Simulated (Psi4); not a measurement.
Run report: GeNH₄Cl (charge +1), energy and gradient calculation

System: GeNH₄Cl, charge +1, multiplicity 2.
Method: revPBE/cc-pVDZ, UKS (Psi4 1.11).

The geometry is that of the parent species in another charge or spin state. The geometry comes from this level: PBE0-D4/def2-TZVP.

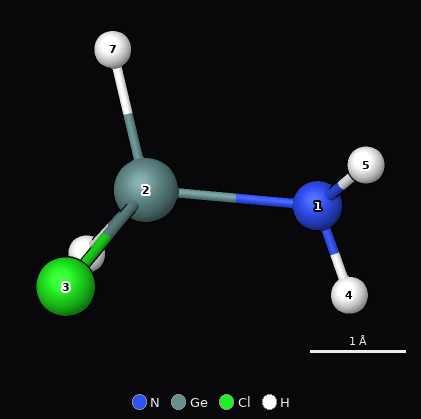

Figure 1. The input geometry (ball-and-stick view, seen at a tilt; atoms are numbered from 1 in the order of the input). Sticks mark near contacts.

**Key numbers**

```csv
quantity,value
outcome,converged
total energy,−2593.760090 hartree
basis functions,79
largest force,3.566 eV/Å
⟨S²⟩,0.755
hardware,"1 thread of AMD EPYC 7571, 32 GiB of memory available, shared host"
wall time,4.7 min
peak memory,1.3 GiB
```

**The input (clgeh4n.py)**
```python
import psi4

psi4.set_memory('1600 MB')
psi4.set_num_threads(1)
psi4.set_output_file('psi4.out', False)

geom = psi4.geometry("""
1 2
N     -0.792900     0.515500    -0.722700
Ge     0.579900     0.003300     0.353200
Cl     0.394500    -2.054600     1.034500
H     -1.700900     0.526800    -0.279600
H     -0.858900     0.014700    -1.597700
H      0.559300     0.864900     1.617200
H      1.880200     0.061300    -0.450600
units angstrom
symmetry c1
""")

options = {'basis': 'cc-pVDZ', 'reference': 'uks', 'puream': True, 'e_convergence': 1e-09, 'd_convergence': 1e-08, 'scf_type': 'pk', 'dft_radial_points': 99, 'dft_spherical_points': 590, 'maxiter': 100}
psi4.set_options(options)

e, wfn = psi4.gradient('REVPBE', return_wfn=True)
print('gradient / Eh bohr^-1')
print(e.np.round(6))
print(f'energy = {wfn.energy():.10f} Eh')
```

Run as:
```bash
python clgeh4n.py
```

**The program's output**
```
Psi4 1.11 release

gradient() will perform analytic gradient computation.

   => Loading Basis Set <=

    Name: CC-PVDZ
    Role: ORBITAL
    Keyword: BASIS

         ---------------------------------------------------------
                                   SCF
                              UKS Reference
                        1 Threads,   1525 MiB Core
         ---------------------------------------------------------

  ==> Geometry <==

    Molecular point group: c1
    Full point group: C1

    Geometry (in Angstrom), charge = 1, multiplicity = 2:

       Center              X                  Y                   Z               Mass
    ------------   -----------------  -----------------  -----------------  -----------------
         N           -1.150891237295     1.011112294536    -1.128043286211    14.003074004430
         GE           0.221908762705     0.498912294536    -0.052143286211    73.921177761000
         CL           0.036508762705    -1.558987705464     0.629156713789    34.968852682000
         H           -2.058891237295     1.022412294536    -0.684943286211     1.007825032230
         H           -1.216891237295     0.510312294536    -2.003043286211     1.007825032230
         H            0.201308762705     1.360512294536     1.211856713789     1.007825032230
         H            1.522208762705     0.556912294536    -0.855943286211     1.007825032230

  Running in c1 symmetry.

  Rotational constants: A =      0.42143  B =      0.10883  C =      0.09090 [cm^-1]
  Rotational constants: A =  12634.18347  B =   3262.72475  C =   2725.18800 [MHz]
  Nuclear repulsion =  274.823479780225739

  Charge       = 1
  Multiplicity = 2
  Electrons    = 59
  Nalpha       = 30
  Nbeta        = 29

  ==> Algorithm <==

  SCF Algorithm Type is PK.
  DIIS enabled.
  MOM disabled.
  Fractional occupation disabled.
  Guess Type is SAD.
  Energy threshold   = 1.00e-09
  Density threshold  = 1.00e-08
  Integral threshold = 1.00e-12

  ==> Primary Basis <==

  Basis Set: CC-PVDZ
    Blend: CC-PVDZ
    Number of shells: 37
    Number of basis functions: 79
    Number of Cartesian functions: 83
    Spherical Harmonics?: true
    Max angular momentum: 2

  ==> DFT Potential <==

   => LibXC <=

    Version 7.1.2

   => Composite Functional: REVPBE <=

    revPBE GGA Exchange-Correlation Functional

    Deriv               =              1
    GGA                 =           TRUE
    Meta                =          FALSE

    Exchange Hybrid     =          FALSE
    MP2 Hybrid          =          FALSE

   => Exchange Functionals <=

    1.0000   XC_GGA_X_PBE_R

   => Correlation Functionals <=

    1.0000     XC_GGA_C_PBE

   => LibXC Density Thresholds  <==

    XC_GGA_C_PBE:  1.00E-12
    XC_GGA_X_PBE_R:  1.00E-15

   => Molecular Quadrature <=

    Radial Scheme          =       TREUTLER
    Pruning Scheme         =           NONE
    Nuclear Scheme         =       TREUTLER

    Blocking Scheme        =         OCTREE
    BS radius alpha        =              1
    Pruning alpha          =              1
    Radial Points          =             99
    Spherical Points       =            590
    Total Points           =         386696
    Total Blocks           =           2825
    Max Points             =            256
    Max Functions          =             79
    Weights Tolerance      =       1.00E-15

  ==> Integral Setup <==

  Using in-core PK algorithm.
   Calculation information:
      Number of atoms:                   7
      Number of AO shells:              37
      Number of primitives:            182
      Number of atomic orbitals:        83
      Number of basis functions:        79

      Integral cutoff                 1.00e-12
      Number of threads:                 1

  Performing in-core PK
  Using 9988760 doubles for integral storage.
  We computed 244237 shell quartets total.
  Whereas there are 247456 unique shell quartets.

  ==> DiskJK: Disk-Based J/K Matrices <==

    J tasked:                  Yes
    K tasked:                   No
    wK tasked:                  No
    Memory [MiB]:              332
    Schwarz Cutoff:          1E-12

  Cached 100.0% of DFT collocation blocks in 0.793 [GiB].

  Minimum eigenvalue in the overlap matrix is 1.3968227886E-02.
  Reciprocal condition number of the overlap matrix is 3.1402093310E-03.
    Using symmetric orthogonalization.

  ==> Pre-Iterations <==

  SCF Guess: Superposition of Atomic Densities via on-the-fly atomic UHF (no occupation information).

   -------------------------
    Irrep   Nso     Nmo
   -------------------------
     A         79      79
   -------------------------
    Total      79      79
   -------------------------

  ==> Iterations <==

                        Total Energy        Delta E     RMS |[F,P]|

   @UKS iter SAD: -2590.74098938266070   -2.59074e+03   0.00000e+00
   @UKS iter   1: -2592.80865544458629   -2.06767e+00   1.69858e-02 ADIIS/DIIS
   @UKS iter   2: -2590.76333996081303    2.04532e+00   2.94585e-02 ADIIS/DIIS
   @UKS iter   3: -2593.52461445599420   -2.76127e+00   7.79342e-03 ADIIS/DIIS
   @UKS iter   4: -2593.51357380476884    1.10407e-02   8.05602e-03 ADIIS/DIIS
   @UKS iter   5: -2593.74586861385933   -2.32295e-01   1.84431e-03 ADIIS/DIIS
   @UKS iter   6: -2593.73389700826874    1.19716e-02   2.27924e-03 ADIIS/DIIS
   @UKS iter   7: -2593.65753250216494    7.63645e-02   4.23520e-03 ADIIS/DIIS
   @UKS iter   8: -2593.75783920032927   -1.00307e-01   6.70367e-04 ADIIS/DIIS
   @UKS iter   9: -2593.66116065659526    9.66785e-02   4.17243e-03 ADIIS/DIIS
[... 35 lines of further cycles ...]
   @UKS iter  45: -2593.75912031241478   -2.56976e-04   4.44132e-04 ADIIS/DIIS
   @UKS iter  46: -2593.75997806412352   -8.57752e-04   1.51008e-04 ADIIS/DIIS
   @UKS iter  47: -2593.76008377243534   -1.05708e-04   3.53984e-05 DIIS
   @UKS iter  48: -2593.76008816923741   -4.39680e-06   1.87121e-05 DIIS
   @UKS iter  49: -2593.76008929995533   -1.13072e-06   1.04023e-05 DIIS
   @UKS iter  50: -2593.76008979487597   -4.94921e-07   2.43512e-06 DIIS
   @UKS iter  51: -2593.76008982027361   -2.53976e-08   8.44348e-07 DIIS
   @UKS iter  52: -2593.76008982291751   -2.64390e-09   4.15795e-07 DIIS
   @UKS iter  53: -2593.76008982366648   -7.48969e-10   1.39466e-07 DIIS
   @UKS iter  54: -2593.76008982375106   -8.45830e-11   3.15870e-09 DIIS
  Energy and wave function converged.

  ==> Post-Iterations <==

   Electrons on quadrature grid:
      Nalpha   =   29.9999996779 ; deviation = -3.221e-07
      Nbeta    =   28.9999995904 ; deviation = -4.096e-07
      Ntotal   =   58.9999992683 ; deviation = -7.317e-07

   @Spin Contamination Metric:   4.853430926E-03
   @S^2 Expected:                7.500000000E-01
   @S^2 Observed:                7.548534309E-01
   @S   Expected:                5.000000000E-01
   @S   Observed:                5.000000000E-01

    Orbital Energies [Eh]
    ---------------------

    Alpha Occupied:

       1A   -397.379579     2A   -100.925604     3A    -49.465461
       4A    -44.072361     5A    -44.071569     6A    -44.070304
       7A    -14.326684     8A     -9.413259     9A     -7.232266
      10A     -7.224441    11A     -7.219077    12A     -6.253449
      13A     -4.468900    14A     -4.466286    15A     -4.461036
      16A     -1.370970    17A     -1.368066    18A     -1.362757
      19A     -1.362301    20A     -1.361320    21A     -1.079561
      22A     -0.977268    23A     -0.746028    24A     -0.722687
      25A     -0.617742    26A     -0.579538    27A     -0.542161
      28A     -0.538257    29A     -0.514251    30A     -0.486187

    Alpha Virtual:

      31A     -0.245327    32A     -0.209350    33A     -0.168053
      34A     -0.146449    35A     -0.132916    36A     -0.119409
      37A      0.028201    38A      0.057102    39A      0.062632
      40A      0.082578    41A      0.088692    42A      0.126178
      43A      0.200862    44A      0.240868    45A      0.247716
      46A      0.298329    47A      0.335927    48A      0.347837
      49A      0.374702    50A      0.410294    51A      0.421825
      52A      0.435511    53A      0.490253    54A      0.507578
      55A      0.536462    56A      0.550330    57A      0.552188
      58A      0.574264    59A      0.632284    60A      0.643956
      61A      0.842762    62A      0.844850    63A      1.015250
      64A      1.102406    65A      1.107550    66A      1.204542
      67A      1.225726    68A      1.307979    69A      1.359911
      70A      1.446855    71A      1.530723    72A      1.617044
      73A      1.632421    74A      1.703836    75A      1.887697
      76A      1.890999    77A      2.064853    78A      2.381623
      79A      2.568485

    Beta Occupied:

       1A   -397.379628     2A   -100.923391     3A    -49.465410
       4A    -44.072341     5A    -44.071551     6A    -44.070303
       7A    -14.315681     8A     -9.411174     9A     -7.227583
      10A     -7.221438    11A     -7.217694    12A     -6.253416
      13A     -4.468885    14A     -4.466255    15A     -4.461029
      16A     -1.370729    17A     -1.368192    18A     -1.362873
      19A     -1.362337    20A     -1.361361    21A     -1.053717
      22A     -0.963349    23A     -0.740974    24A     -0.713548
      25A     -0.608540    26A     -0.555995    27A     -0.539062
      28A     -0.501881    29A     -0.481255

    Beta Virtual:

      30A     -0.480703    31A     -0.235972    32A     -0.204222
      33A     -0.166446    34A     -0.146823    35A     -0.128295
      36A     -0.115463    37A      0.029916    38A      0.057253
      39A      0.064523    40A      0.083082    41A      0.091845
      42A      0.132044    43A      0.205690    44A      0.241564
      45A      0.253246    46A      0.306992    47A      0.352293
      48A      0.352372    49A      0.379377    50A      0.425308
      51A      0.437412    52A      0.451293    53A      0.513901
      54A      0.519396    55A      0.545755    56A      0.555311
      57A      0.564832    58A      0.589431    59A      0.637519
      60A      0.653428    61A      0.854162    62A      0.863325
      63A      1.027605    64A      1.108298    65A      1.115576
      66A      1.209156    67A      1.224943    68A      1.310452
      69A      1.363286    70A      1.457881    71A      1.536977
      72A      1.636732    73A      1.645940    74A      1.706323
      75A      1.920245    76A      1.926784    77A      2.077459
      78A      2.395668    79A      2.578945

    Final Occupation by Irrep:
              A
    DOCC [    29 ]
    SOCC [     1 ]
    NA   [    30 ]
    NB   [    29 ]

  @UKS Final Energy: -2593.76008982375106

   => Energetics <=

    Nuclear Repulsion Energy =            274.8234797802257390
    One-Electron Energy =               -4139.3150745142920641
    Two-Electron Energy =                1385.8463587615447068
    DFT Exchange-Correlation Energy =    -115.1148538512291992
    Empirical Dispersion Energy =           0.0000000000000000
    VV10 Nonlocal Energy =                  0.0000000000000000
    Total Energy =                      -2593.7600898237510592

  UHF NO Occupations:
  HONO-2 :   28  A 1.9997170
  HONO-1 :   29  A 1.9982067
  HONO-0 :   30  A 1.0000000
  LUNO+0 :   31  A 0.0017933
  LUNO+1 :   32  A 0.0002830
  LUNO+2 :   33  A 0.0001187
  LUNO+3 :   34  A 0.0001065

Computation Completed

Properties will be evaluated at   0.000000,   0.000000,   0.000000 [a0]

Properties computed using the SCF density matrix

 Multipole Moments:

 ------------------------------------------------------------------------------------
     Multipole            Electronic (a.u.)      Nuclear  (a.u.)        Total (a.u.)
 ------------------------------------------------------------------------------------

 L = 1.  Multiply by 2.5417464519 to convert [e a0] to [Debye]
 Dipole X            :          2.5043715           -3.5654866           -1.0611151
 Dipole Y            :          0.7328312           -0.0182592            0.7145721
 Dipole Z            :          1.3027405           -2.2701227           -0.9673822
 Magnitude           :                                                    1.6038724

 ------------------------------------------------------------------------------------

	total time  =        202 seconds =       3.37 minutes

         ------------------------------------------------------------
                                   SCF GRAD
         ------------------------------------------------------------

  ==> Geometry <==

    Molecular point group: c1
    Full point group: C1

    Geometry (in Angstrom), charge = 1, multiplicity = 2:

       Center              X                  Y                   Z               Mass
    ------------   -----------------  -----------------  -----------------  -----------------
         N           -1.150891237295     1.011112294536    -1.128043286211    14.003074004430
         GE           0.221908762705     0.498912294536    -0.052143286211    73.921177761000
         CL           0.036508762705    -1.558987705464     0.629156713789    34.968852682000
         H           -2.058891237295     1.022412294536    -0.684943286211     1.007825032230
         H           -1.216891237295     0.510312294536    -2.003043286211     1.007825032230
         H            0.201308762705     1.360512294536     1.211856713789     1.007825032230
         H            1.522208762705     0.556912294536    -0.855943286211     1.007825032230

  Nuclear repulsion =  274.823479780225739

  ==> Basis Set <==

  Basis Set: CC-PVDZ
    Blend: CC-PVDZ
    Number of shells: 37
    Number of basis functions: 79
    Number of Cartesian functions: 83
    Spherical Harmonics?: true
    Max angular momentum: 2

  ==> DirectJKGrad: Integral-Direct SCF Gradients <==

    Gradient:                    1
    J tasked:                  Yes
    K tasked:                   No
    wK tasked:                  No
    Integrals threads:           1
    Schwarz Cutoff:          1E-12

  ==> DFT Potential <==

   => LibXC <=

    Version 7.1.2

   => Composite Functional: REVPBE <=

    revPBE GGA Exchange-Correlation Functional

    Deriv               =              1
    GGA                 =           TRUE
    Meta                =          FALSE

    Exchange Hybrid     =          FALSE
    MP2 Hybrid          =          FALSE

   => Exchange Functionals <=

    1.0000   XC_GGA_X_PBE_R

   => Correlation Functionals <=

    1.0000     XC_GGA_C_PBE

   => LibXC Density Thresholds  <==

    XC_GGA_C_PBE:  1.00E-12
    XC_GGA_X_PBE_R:  1.00E-15

   => Molecular Quadrature <=

    Radial Scheme          =       TREUTLER
    Pruning Scheme         =           NONE
    Nuclear Scheme         =       TREUTLER

    Blocking Scheme        =         OCTREE
    BS radius alpha        =              1
    Pruning alpha          =              1
    Radial Points          =             99
    Spherical Points       =            590
    Total Points           =         386696
    Total Blocks           =           2825
    Max Points             =            256
    Max Functions          =             79
    Weights Tolerance      =       1.00E-15

  -Total Gradient:
     Atom            X                  Y                   Z
    ------   -----------------  -----------------  -----------------
       1        0.017284195899     0.009039088125     0.006933225274
       2       -0.059719449120    -0.013978904661    -0.032352583728
       3        0.010835172573     0.011121718568     0.001807242905
       4        0.024075382188    -0.007804928652    -0.006157669923
       5        0.003688564648     0.001891921870     0.026926776342
       6        0.004332201742    -0.001990080456    -0.002324735860
       7       -0.000483297998     0.001721873789     0.005174985748

	total time  =         77 seconds =       1.28 minutes
```
